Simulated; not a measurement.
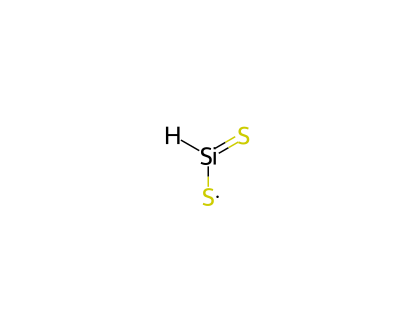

2D structure. State: neutral, doublet.

Question: Write the SMILES.

Answer: [S][SiH]=S

Question: What is the molecular formula?

Answer: HS2Si.

Question: An optimisation with PBE0-D4/def2-TZVP gave a structure of which point group?

Answer: C2v.

The parts below concern this one geometry. Atoms keep their numbers from picture to picture. The computed structure is the end point of a PBE0-D4/def2-TZVP optimisation. No frequency run is at hand to confirm it as a minimum.

Charges

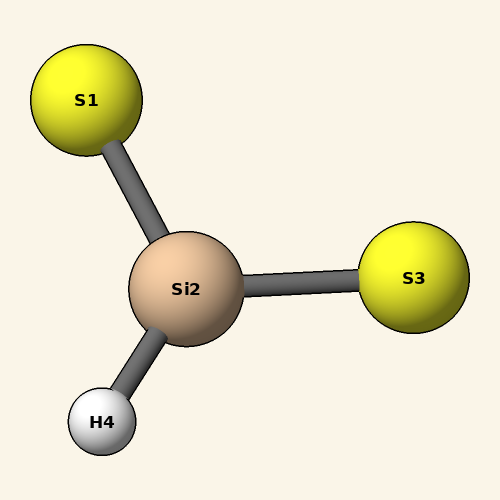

The questions are on Mulliken charges. No frequency run is at hand to confirm it as a minimum. Level of theory: UKS PBE0-D4/def2-TZVP.

List the Mulliken charges.

```csv
atom,value (e)
S1,−0.21
Si2,0.39
S3,−0.21
H4,0.03
```

Electronic properties

No frequency run is at hand to confirm it as a minimum. Properties computed with UHF-CCSD(T), frozen core/def2-TZVPP.

Question: What is the ⟨S²⟩ of the determinant?

Answer: 0.770.

Question: Give the T1 diagnostic at this level.

Answer: 0.059.

Dipole moment

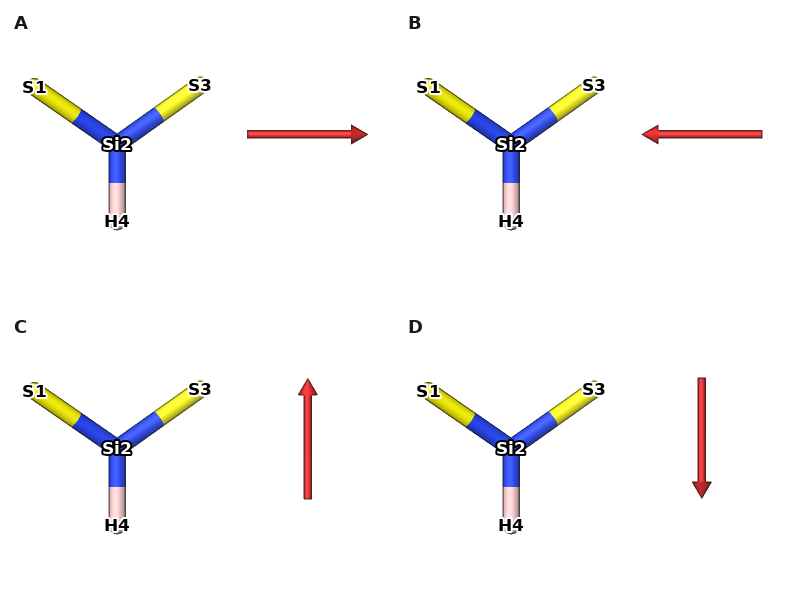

The same molecule four times, each with an arrow. No frequency run is at hand to confirm it as a minimum. Method: UKS PBE0-D4/def2-TZVP.

Question: Which arrow points along the dipole moment, from the negative to the positive end?

Answer: D. The dipole moment is 2.12 D; it points from the side of S1, S3 to the side of H4 (the outermost atoms at the two ends).

Mulliken values depend strongly on the basis set and can even reverse the polarity of a bond.

Wall-clock times with 4 atoms in the input: PBE0-D4/def2-TZVP relaxation, 26 s; CCSD(T)/def2-TZVPP, 50 s. They ran on 2 threads of Arm Neoverse V1. Launch command: `dft run in.yaml --threads 2 --pin off --events-out ev --progress --plain --max-ram 4352MiB`. Each time covers all that its run computed. The hosts were shared, so the times are rough. The program was a development build.
